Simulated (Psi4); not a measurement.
# Property calculation of SiH₃ (charge −1)

System: SiH₃, charge −1, SMILES [SiH3-].
Method: CASSCF/def2-SVP, RHF (Psi4 1.11).

The geometry comes from this level: PBE0-D4/def2-TZVPD.

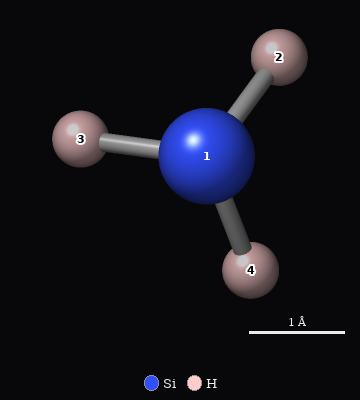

Fig. 1: The structure (ball-and-stick view, seen on its broad side; atoms are numbered from 1 in the order of the input).

### Input file (job.dat)
```
memory 1.6 GB

molecule {
  -1 1
  Si     0.539700    -0.050700    -0.300900
  H      0.426600     0.622300     1.085900
  H     -0.298500    -1.283700     0.106800
  H     -0.667800     0.712200    -0.891800
  symmetry c1
}

set globals {
  basis               def2-SVP
  puream              true
  scf_type            df
  restricted_docc     [8]
  active              [2]
  mcscf_type          df
  mcscf_maxiter       80
  mcscf_r_convergence 0.0001
  mcscf_e_convergence 1e-06
  nat_orbs            true
}

energy_value, wavefunction = energy('casscf', return_wfn=True)
oeprop(wavefunction, 'DIPOLE', 'QUADRUPOLE', 'MULLIKEN_CHARGES', 'LOWDIN_CHARGES')
```

Hardware: 1 thread of Intel Xeon (Granite Rapids), 16 GiB of memory available, shared host.

Launched with:
```bash
psi4 -i job.dat -o job.out -n 1
```

### The program's output
```
Psi4 1.11 release

   => Loading Basis Set <=

    Name: DEF2-SVP
    Role: ORBITAL
    Keyword: BASIS

         ---------------------------------------------------------
                                   SCF
                              RHF Reference
                        1 Threads,   1525 MiB Core
         ---------------------------------------------------------

  ==> Geometry <==

    Molecular point group: c1
    Full point group: C1

    Geometry (in Angstrom), charge = -1, multiplicity = 1:

       Center              X                  Y                   Z               Mass
    ------------   -----------------  -----------------  -----------------  -----------------
         SI           0.070182725548    -0.006596291928    -0.039129112688    27.976926534650
         H           -0.042917274452     0.666403708072     1.347670887312     1.007825032230
         H           -0.768017274452    -1.239596291928     0.368570887312     1.007825032230
         H           -1.137317274452     0.756303708072    -0.630029112688     1.007825032230

  Running in c1 symmetry.

  Rotational constants: A =      3.79405  B =      3.79397  C =      3.26874 [cm^-1]
  Rotational constants: A = 113742.72082  B = 113740.37914  C =  97994.45663 [MHz]
  Nuclear repulsion =   15.080983681715599

  Charge       = -1
  Multiplicity = 1
  Electrons    = 18
  Nalpha       = 9
  Nbeta        = 9

  ==> Algorithm <==

  SCF Algorithm Type is DF.
  DIIS enabled.
  MOM disabled.
  Fractional occupation disabled.
  Guess Type is SAD.
  Energy threshold   = 1.00e-08
  Density threshold  = 1.00e-08
  Integral threshold = 1.00e-12

  ==> Primary Basis <==

  Basis Set: DEF2-SVP
    Blend: DEF2-SVP
    Number of shells: 17
    Number of basis functions: 33
    Number of Cartesian functions: 34
    Spherical Harmonics?: true
    Max angular momentum: 2

   => Loading Basis Set <=

    Name: (DEF2-SVP AUX)
    Role: JKFIT
    Keyword: DF_BASIS_SCF

  ==> Integral Setup <==

  DFHelper Memory: AOs need 0.002 GiB; user supplied 1.118 GiB.
  SCF_SUBTYPE=INCORE selected. In-core MEM_DF algorithm will be used.
  Using in-core AOs.

  ==> MemDFJK: Density-Fitted J/K Matrices <==

    J tasked:                   Yes
    K tasked:                   Yes
    wK tasked:                   No
    Memory [MiB]:              1144
    Algorithm:                 Core
    Schwarz Cutoff:           1E-12
    Mask sparsity (%):       0.0000
    Fitting Condition:        1E-10

   => Auxiliary Basis Set <=

  Basis Set: (DEF2-SVP AUX)
    Blend: DEF2-UNIVERSAL-JKFIT
    Number of shells: 56
    Number of basis functions: 182
    Number of Cartesian functions: 215
    Spherical Harmonics?: true
    Max angular momentum: 4

  Minimum eigenvalue in the overlap matrix is 1.1884349956E-02.
  Reciprocal condition number of the overlap matrix is 3.0114680615E-03.
    Using symmetric orthogonalization.

  ==> Pre-Iterations <==

  SCF Guess: Superposition of Atomic Densities via on-the-fly atomic UHF (no occupation information).

   -------------------------
    Irrep   Nso     Nmo
   -------------------------
     A         33      33
   -------------------------
    Total      33      33
   -------------------------

  ==> Iterations <==

                           Total Energy        Delta E     RMS |[F,P]|

   @DF-RHF iter SAD:  -289.96001839188460   -2.89960e+02   0.00000e+00
   @DF-RHF iter   1:  -290.49247276970596   -5.32454e-01   5.72769e-03 ADIIS/DIIS
   @DF-RHF iter   2:  -290.53061813760894   -3.81454e-02   1.54969e-03 ADIIS/DIIS
   @DF-RHF iter   3:  -290.53278572782784   -2.16759e-03   4.06952e-04 ADIIS/DIIS
   @DF-RHF iter   4:  -290.53314462708084   -3.58899e-04   5.27750e-05 DIIS
   @DF-RHF iter   5:  -290.53315131594110   -6.68886e-06   5.98032e-06 DIIS
   @DF-RHF iter   6:  -290.53315138461005   -6.86690e-08   8.46675e-07 DIIS
   @DF-RHF iter   7:  -290.53315138632661   -1.71656e-09   1.91216e-07 DIIS
   @DF-RHF iter   8:  -290.53315138643501   -1.08400e-10   3.86462e-08 DIIS
   @DF-RHF iter   9:  -290.53315138643944   -4.43379e-12   3.78210e-09 DIIS
  Energy and wave function converged.

  ==> Post-Iterations <==

    Orbital Energies [Eh]
    ---------------------

    Doubly Occupied:

       1A    -68.480421     2A     -5.848974     3A     -3.957983
       4A     -3.957983     5A     -3.956553     6A     -0.439747
       7A     -0.205356     8A     -0.205338     9A     -0.055543

    Virtual:

      10A      0.387623    11A      0.387634    12A      0.460876
      13A      0.600549    14A      0.707422    15A      0.707438
      16A      0.810486    17A      0.898725    18A      0.898726
      19A      0.929166    20A      0.949820    21A      0.949829
      22A      1.105289    23A      1.356289    24A      1.356340
      25A      1.915644    26A      1.971019    27A      1.971024
      28A      2.158829    29A      2.158842    30A      2.225972
      31A      2.574949    32A      2.656263    33A      2.656329

    Final Occupation by Irrep:
              A
    DOCC [     9 ]
    NA   [     9 ]
    NB   [     9 ]

  @DF-RHF Final Energy:  -290.53315138643944

   => Energetics <=

    Nuclear Repulsion Energy =             15.0809836817155993
    One-Electron Energy =                -437.0124711775224000
    Two-Electron Energy =                 131.3983361093673921
    Total Energy =                       -290.5331513864393855

Computation Completed

Properties will be evaluated at   0.000000,   0.000000,   0.000000 [a0]

Properties computed using the SCF density matrix

 Multipole Moments:

 ------------------------------------------------------------------------------------
     Multipole            Electronic (a.u.)      Nuclear  (a.u.)        Total (a.u.)
 ------------------------------------------------------------------------------------

 L = 1.  Multiply by 2.5417464519 to convert [e a0] to [Debye]
 Dipole X            :          1.8588500           -1.8248965            0.0339535
 Dipole Y            :         -0.1747191            0.1715173           -0.0032018
 Dipole Z            :         -1.0362067            1.0174382           -0.0187686
 Magnitude           :                                                    0.0389275

 ------------------------------------------------------------------------------------

	total time  =          0 seconds =       0.00 minutes
  Constructing Basis Sets for MCSCF...

   => Loading Basis Set <=

    Name: (DEF2-SVP AUX)
    Role: JKFIT
    Keyword: DF_BASIS_SCF

         ---------------------------------------------------------
                Multi-Configurational Self-Consistent Field
                            (a 'D E T C I' module)

         ---------------------------------------------------------

   ==> Parameters <==

    EX LEVEL       =        2      H0 BLOCKSIZE  =     1000
    VAL EX LEVEL   =        0      H0 GUESS SIZE =     1000
    H0COUPLINGSIZE =        0      H0 COUPLING   =       NO
    MAXITER        =       12      NUM PRINT     =       20
    NUM ROOTS      =        1      ICORE         =        1
    PRINT LVL      =        1      FCI           =      YES
    R CONV         = 1.00e-07      MIXED         =      YES
    E CONV         = 1.00e-06      MIXED4        =      YES
    R4S            =       NO      REPL OTF      =       NO
    DIAG METHOD    =      SEM      FOLLOW ROOT   =        0
    PRECONDITIONER = DAVIDSON      UPDATE        = DAVIDSON
    S              =   0.0000      Ms0           =      YES
    GUESS VECTOR   =  H0BLOCK      OPENTYPE      =     NONE
    COLLAPSE SIZE  =        1      HD AVG        = EVANGELISTI
    MAX NUM VECS   =       13      REF SYM       =     AUTO
    IOPEN        =       NO

    EX ALLOW       =  1  1
    STATE AVERAGE  =  0(1.00)

   ==> CI Orbital and Space information <==

   ------------------------------------
               Space    Total     A
   ------------------------------------
                 Nso       33    33
                 Nmo       33    33
               Ndocc        9     9
               Nsocc        0     0
   ------------------------------------
               MCSCF Spaces
   ------------------------------------
         Frozen DOCC        0     0
     Restricted DOCC        8     8
              Active        2     2
     Restricted UOCC       23    23
         Frozen UOCC        0     0
   ------------------------------------

   ==> Setting up CI strings <==

    There are 2 alpha and 2 beta strings
    The CI space requires 4 (4.00E+00) determinants and 1 blocks

   ==> Setting up DF-MCSCF integrals <==

  DFHelper Memory: AOs need 0.002 GiB; user supplied 1.192 GiB.
  SCF_SUBTYPE=INCORE selected. In-core MEM_DF algorithm will be used.
  Using in-core AOs.

  ==> MemDFJK: Density-Fitted J/K Matrices <==

    J tasked:                   Yes
    K tasked:                   Yes
    wK tasked:                   No
    Memory [MiB]:              1220
    Algorithm:                 Core
    Schwarz Cutoff:           1E-12
    Mask sparsity (%):       0.0000
    Fitting Condition:        1E-10

   => Auxiliary Basis Set <=

  Basis Set: (DEF2-SVP AUX)
    Blend: DEF2-UNIVERSAL-JKFIT
    Number of shells: 56
    Number of basis functions: 182
    Number of Cartesian functions: 215
    Spherical Harmonics?: true
    Max angular momentum: 4

  DFHelper Memory: AOs need 0.002 GiB; user supplied 1.192 GiB.
  SCF_SUBTYPE=INCORE selected. In-core MEM_DF algorithm will be used.
  Using in-core AOs.

   ==> Starting DF-MCSCF iterations <==

           Iter         Total Energy       Delta E   Orb RMS    CI RMS  NCI NORB
   @DF-MCSCF  1:   -290.536337540168   -3.1862e-03  1.11e-03  7.94e-15    1    1  Initial CI
   @DF-MCSCF  2:   -290.541804536618   -5.4670e-03  1.37e-03  2.60e-15    2    1  TS
   @DF-MCSCF  3:   -290.542550505902   -7.4597e-04  6.30e-04  2.76e-15    2    1  TS
   @DF-MCSCF  4:   -290.542736388307   -1.8588e-04  3.35e-04  2.58e-15    2    1  TS, DIIS
   @DF-MCSCF  5:   -290.542796665038   -6.0277e-05  1.99e-04  3.60e-15    2    1  TS, DIIS
   @DF-MCSCF  6:   -290.542839582419   -4.2917e-05  1.03e-04  3.15e-15    2    1  TS, DIIS
   @DF-MCSCF  7:   -290.542843654644   -4.0722e-06  5.32e-05  3.63e-15    2    1  TS, DIIS
   @DF-MCSCF  8:   -290.542846936574   -3.2819e-06  4.62e-05  3.59e-15    2    1  TS, DIIS
   @DF-MCSCF  9:   -290.542855352871   -8.4163e-06  3.35e-05  3.21e-15    2    1  TS, DIIS
   @DF-MCSCF 10:   -290.542858777752   -3.4249e-06  2.83e-05  3.94e-15    2    1  TS, DIIS
   @DF-MCSCF 11:   -290.542863869527   -5.0918e-06  2.12e-05  3.45e-15    2    1  TS, DIIS
   @DF-MCSCF 12:   -290.542866202373   -2.3328e-06  1.77e-05  2.78e-15    2    1  TS, DIIS
   @DF-MCSCF 13:   -290.542868384602   -2.1822e-06  1.34e-05  2.43e-15    2    1  TS, DIIS
   @DF-MCSCF 14:   -290.542869247601   -8.6300e-07  1.05e-05  2.30e-15    2    1  TS, DIIS

          @DF-MCSCF has converged!

   @DF-MCSCF Final Energy: -290.542869247601175

   Computing CI Natural Orbitals

   ==> Starting CI iterations <==

    H0 Block Eigenvalue = -290.54286925

    Simultaneous Expansion Method (Block Davidson Method)
    Using 1 initial trial vectors

     Iter   Root       Total Energy       Delta E      C RMS

   @CI  0:     0   -290.542869247601   -5.9369E-01   1.2990E-13
    Warning: Norm of correction (root 0) is < 1.0E-13
   @CI  1:     0   -290.542869247601   0.0000E+00   2.2473E-15 c

   ==> Energetics <==

    SCF energy =         -290.533151386439386
    Total MCSCF energy = -290.542869247601175

   ==> MCSCF root 0 information <==

    MCSCF Root 0 energy =  -290.542869247601118

   Active Space Natural occupation numbers:

         A   1.971621         A   0.028379

   The 4 most important determinants:

    *   1   -0.992880  (    0,    0)  9AX
    *   2    0.119119  (    1,    1)  10AX

Properties will be evaluated at   0.000000,   0.000000,   0.000000 [a0]

Properties computed using the CASSCF density matrix

 Multipole Moments:

 ------------------------------------------------------------------------------------
     Multipole            Electronic (a.u.)      Nuclear  (a.u.)        Total (a.u.)
 ------------------------------------------------------------------------------------

 L = 1.  Multiply by 2.5417464519 to convert [e a0] to [Debye]
 Dipole X            :          1.9034395           -1.8248965            0.0785429
 Dipole Y            :         -0.1819910            0.1715173           -0.0104737
 Dipole Z            :         -1.0568140            1.0174382           -0.0393759
 Magnitude           :                                                    0.0884825

 ------------------------------------------------------------------------------------

Properties will be evaluated at   0.000000,   0.000000,   0.000000 [a0]
OEProp: No title given, name of density matrix used for the following properties is 'T'

 Multipole Moments:

 ------------------------------------------------------------------------------------
     Multipole            Electronic (a.u.)      Nuclear  (a.u.)        Total (a.u.)
 ------------------------------------------------------------------------------------

 L = 1.  Multiply by 2.5417464519 to convert [e a0] to [Debye]
 Dipole X            :          1.9034395           -1.8248965            0.0785429
 Dipole Y            :         -0.1819910            0.1715173           -0.0104737
 Dipole Z            :         -1.0568140            1.0174382           -0.0393759
 Magnitude           :                                                    0.0884825

 L = 2.  Multiply by 1.3450342976 to convert [e a0^2] to [Debye ang]
 Quadrupole XX       :        -25.0217585            6.9783664          -18.0433920
 Quadrupole XY       :         -0.0362481            0.2028101            0.1665620
 Quadrupole XZ       :         -0.3509356            1.2041245            0.8531889
 Quadrupole YY       :        -25.5980580            9.1179903          -16.4800677
 Quadrupole YZ       :          0.0602505           -0.1130816           -0.0528312
 Quadrupole ZZ       :        -25.4253597            8.4649707          -16.9603889
 Traceless XX        :          0.3266336           -1.2087427           -0.8821092
 Traceless YY        :         -0.2496659            0.9308811            0.6812152
 Traceless ZZ        :         -0.0769676            0.2778616            0.2008940

 ------------------------------------------------------------------------------------
  Mulliken Charges: (a.u.)
   Center  Symbol    Alpha    Beta     Spin     Total
       1    SI     7.03528  7.03528  0.00000 -0.07056
       2     H     0.65482  0.65482  0.00000 -0.30964
       3     H     0.65510  0.65510  0.00000 -0.31019
       4     H     0.65480  0.65480  0.00000 -0.30961

   Total alpha =  9.00000, Total beta =  9.00000, Total charge = -1.00000

  Lowdin Charges: (a.u.)
   Center  Symbol    Alpha    Beta     Spin     Total
       1    SI     7.17757  7.17757  0.00000 -0.35513
       2     H     0.60707  0.60707  0.00000 -0.21413
       3     H     0.60724  0.60724  0.00000 -0.21448
       4     H     0.60813  0.60813  0.00000 -0.21626

  Total alpha =  9.00000, Total beta =  9.00000, Total charge = -1.00000

    Psi4 run time: 0:00:00.57
```

### Summary

| quantity | value |
| --- | --- |
| outcome | converged |
| total energy | −290.542869 hartree |
| SCF energy | −290.533151 hartree |
| CASSCF energy | −290.542869 hartree |
| correlation energy | −0.009718 hartree |
| basis functions | 33 |
| wall time | 1.3 s |
| peak memory | 0.19 GiB |

### Notes

The record of the run, not the program, notes: active space taken by orbital order; may be a local solution.
